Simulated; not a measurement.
A series of calculations on CH₆AlN

### Relaxation

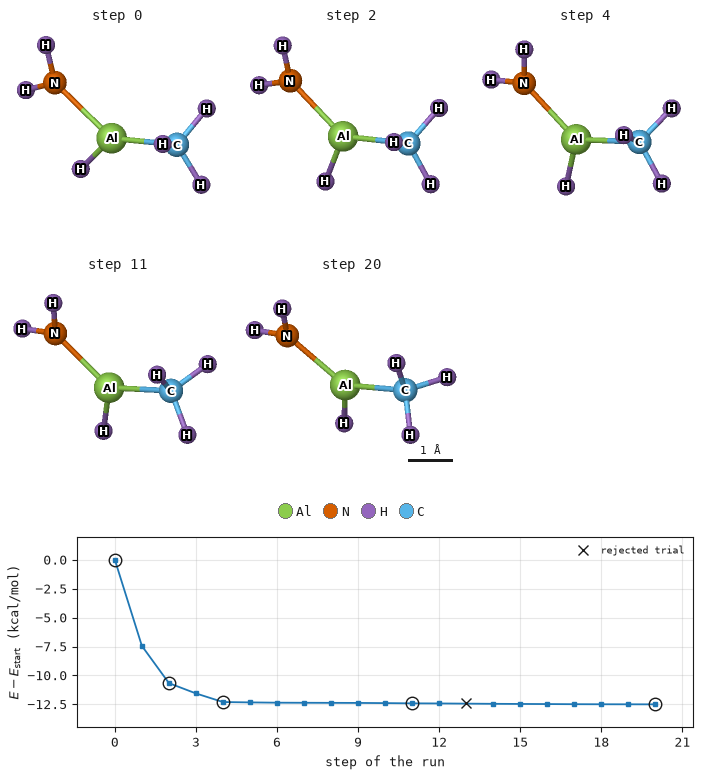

Frames of a relaxation of CH6AlN, marked on the history of the run. The picture is a ball-and-stick view, seen from a free direction.

The run was meant to prepare an end point of a later path (reaction) calculation, from a guessed geometry; whether the relaxed structure still is that end point isn't judged here.

The calculation used an electronic-structure code, RKS PBE0-D4/def2-TZVP. (no spin polarisation; force threshold 0.03 eV/Å; at most 50 steps)

> Describe the path.

After 19 accepted moves (20 points after the start) the energy has fallen by 12.5 kcal/mol. Largest force component: 2.1 eV/Å at the start, 0.022 eV/Å at the end. The line search rejected the trial step at point 13 of the run, counted from 0. The forces were under the threshold at step 6 (counted from 0), but the run went on from there. The atom that moves furthest after the best rigid fit is an H atom (0.78 Å). By element the largest moves are H 0.78 Å, Al 0.23 Å, N 0.18 Å, C 0.17 Å. Among the contacts that change: Al–N 1.844 → 1.771 Å, Al–H 1.550 → 1.588 Å, Al–C 1.940 → 1.949 Å. Bond angles that change, for instance: N–Al–H 85.5° → 116.4°, H–Al–C 142.7° → 123.6°, N–Al–C 131.8° → 119.9°. Among other motions, groups turn about Al–C by about 55°. From step 0 to 2: an H atom moves most (0.38 Å), energy −10.7 kcal/mol. From step 2 to 4: H atoms move most (0.24 Å), energy −1.64 kcal/mol. From step 4 to 11: H atoms move most (0.24 Å), energy −0.11 kcal/mol. From step 11 to 20: an H atom moves most (0.35 Å), energy −0.09 kcal/mol.

```json
{"step": "0", "E − E(0), kcal/mol": "0.00", "largest force component, eV/Å": "2.0916", "note": ""}
{"step": "1", "E − E(0), kcal/mol": "-7.45", "largest force component, eV/Å": "1.0698", "note": ""}
{"step": "2", "E − E(0), kcal/mol": "-10.67", "largest force component, eV/Å": "0.3837", "note": ""}
{"step": "3", "E − E(0), kcal/mol": "-11.56", "largest force component, eV/Å": "0.4461", "note": ""}
{"step": "4", "E − E(0), kcal/mol": "-12.30", "largest force component, eV/Å": "0.0705", "note": ""}
{"step": "5", "E − E(0), kcal/mol": "-12.33", "largest force component, eV/Å": "0.1072", "note": ""}
{"step": "6", "E − E(0), kcal/mol": "-12.36", "largest force component, eV/Å": "0.0141", "note": ""}
{"step": "7", "E − E(0), kcal/mol": "-12.37", "largest force component, eV/Å": "0.0275", "note": ""}
{"step": "8", "E − E(0), kcal/mol": "-12.37", "largest force component, eV/Å": "0.0441", "note": ""}
{"step": "9", "E − E(0), kcal/mol": "-12.38", "largest force component, eV/Å": "0.1241", "note": ""}
{"step": "10", "E − E(0), kcal/mol": "-12.40", "largest force component, eV/Å": "0.0855", "note": ""}
{"step": "11", "E − E(0), kcal/mol": "-12.42", "largest force component, eV/Å": "0.0614", "note": ""}
{"step": "12", "E − E(0), kcal/mol": "-12.43", "largest force component, eV/Å": "0.1066", "note": ""}
{"step": "13", "E − E(0), kcal/mol": "-12.38", "largest force component, eV/Å": "0.1737", "note": "rejected"}
{"step": "14", "E − E(0), kcal/mol": "-12.46", "largest force component, eV/Å": "0.0217", "note": ""}
{"step": "15", "E − E(0), kcal/mol": "-12.47", "largest force component, eV/Å": "0.0773", "note": ""}
{"step": "16", "E − E(0), kcal/mol": "-12.48", "largest force component, eV/Å": "0.0508", "note": ""}
{"step": "17", "E − E(0), kcal/mol": "-12.49", "largest force component, eV/Å": "0.0374", "note": ""}
{"step": "18", "E − E(0), kcal/mol": "-12.50", "largest force component, eV/Å": "0.0566", "note": ""}
{"step": "19", "E − E(0), kcal/mol": "-12.50", "largest force component, eV/Å": "0.0352", "note": ""}
{"step": "20", "E − E(0), kcal/mol": "-12.50", "largest force component, eV/Å": "0.0219", "note": ""}
```

### Relaxation

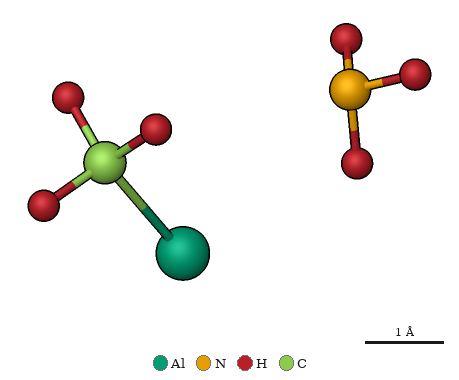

CH6AlN, before the relaxation. The picture is a ball-and-stick view, seen at a tilt.

The run was meant to prepare an end point of a later path (reaction) calculation, from a guessed geometry; whether the relaxed structure still is that end point isn't judged here.

Level of theory: RKS PBE0-D4/def2-TZVP.

Input file:
```yaml
crystal:
  periodic: [false, false, false]
  atoms:
    - { symbol: Al, position_ang: [0.2325, 0.345308, -1.364754] }
    - { symbol: "N", position_ang: [1.178593, 0.038499, 1.579598] }
    - { symbol: H, position_ang: [1.223179, 0.784419, 2.262414] }
    - { symbol: H, position_ang: [1.433099, -0.8291, 2.034797] }
    - { symbol: H, position_ang: [1.886249, 0.235053, 0.851405] }
    - { symbol: C, position_ang: [-1.674209, -0.078292, -0.999304] }
    - { symbol: H, position_ang: [-1.777359, -1.027869, -0.46056] }
    - { symbol: H, position_ang: [-2.15289, 0.693216, -0.383812] }
    - { symbol: H, position_ang: [-2.249763, -0.161235, -1.929083] }
basis:
  gaussian: { orbitals: def2-TZVP }
hamiltonian:
  xc: pbe0
  dispersion: d4
relax:
  f_tol: 0.03
  max_steps: 50
```

Launched with:
```bash
dft run input.yaml --threads 4 --pin off --max-ram 5120MiB --backend cpu --events-out ev --progress --plain --runs-dir out
```

**What does the optimiser find from here?**

The energy falls by 0.392 eV in 10 geometry steps. The largest force component goes from 0.87 to 0.0066 eV/Å. The largest move after the best rigid fit is that of H3, 1.01 Å. Largest moves by element: H 1.01 Å, N 0.60 Å, C 0.45 Å, Al 0.37 Å. Some distances before and after: Al1–N2 3.108 → 2.238 Å, Al1–C6 1.987 → 2.019 Å, N2–H5 1.034 → 1.013 Å, N2–H3 1.012 → 1.017 Å. New bonds form, among them: Al1–N2 (3.11 → 2.24 Å).

Final geometry:

```xyz
9

Al    0.5395    0.3194   -1.1681
N     1.0121    0.0973    1.0084
H     0.5114    0.8019    1.5436
H     0.7048   -0.8100    1.3488
H     2.0008    0.1943    1.2081
C    -1.3731   -0.0881   -0.6674
H    -1.4764   -1.0773   -0.1960
H    -1.7770    0.6452    0.0470
H    -2.0427   -0.0828   -1.5337
```

The end point in the same view:

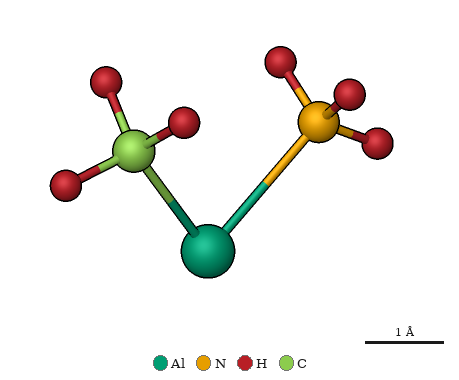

Limits of the set-up: the start holds two separate molecules, 2.8 Å apart at their closest, whose relative position is a soft coordinate.

### Path

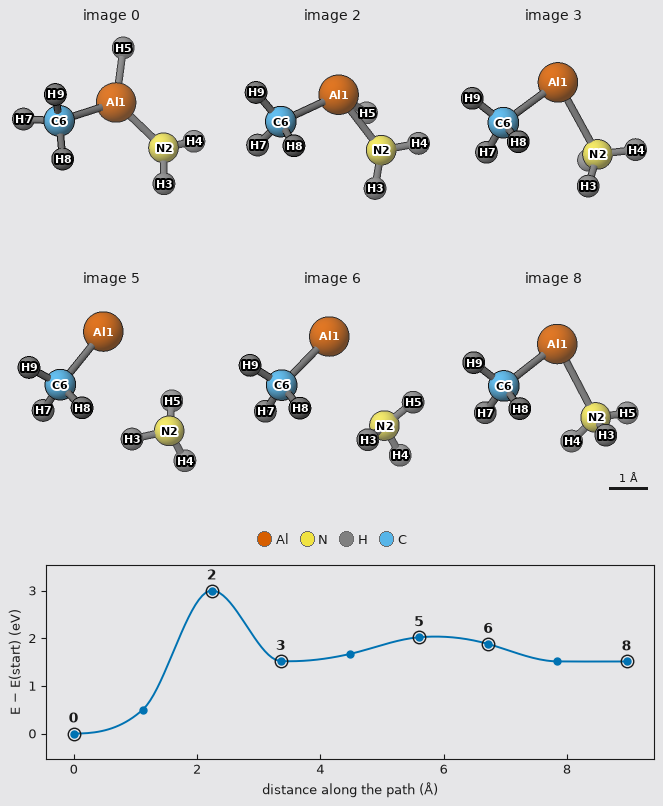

NEB run on CH₆AlN. Images are numbered from 0 (start) to 8 (end). Style: ball-and-stick. Shown at a tilt.

The calculation used RKS PBE0-D4/def2-TZVP. Run with 7 movable images; climbing image; force threshold 0.05 eV/Å; iteration limit 60; starting path through a guess of the saddle point.

Question: Describe the mechanism and the energy profile.

Answer: The energy climbs by 3.00 eV to image 2 and then falls by 1.49 eV, so the end point sits at +1.51 eV. The profile has 2 maxima (images 2, 5) with a dip at image 3 (+1.52 eV), so the process runs in steps. The path has more than one stage, and so few images may leave a stage unresolved. Breaking: Al1–H5 (1.59 → 1.71 at the top → 2.79 Å). Forming: N2–H5 (2.86 → 1.45 at the top → 1.01 Å). The band converged in 30 iterations. The largest component of the band force went from 64 to 0.013 eV/Å. The climbing image converged on the top of the path. Its vibrational analysis gives one imaginary mode (1450i cm⁻¹), as a transition state must have.

The run took 3.1 min on 4 threads of Arm Neoverse V2, with other jobs on the host, peak memory 0.24 GiB.
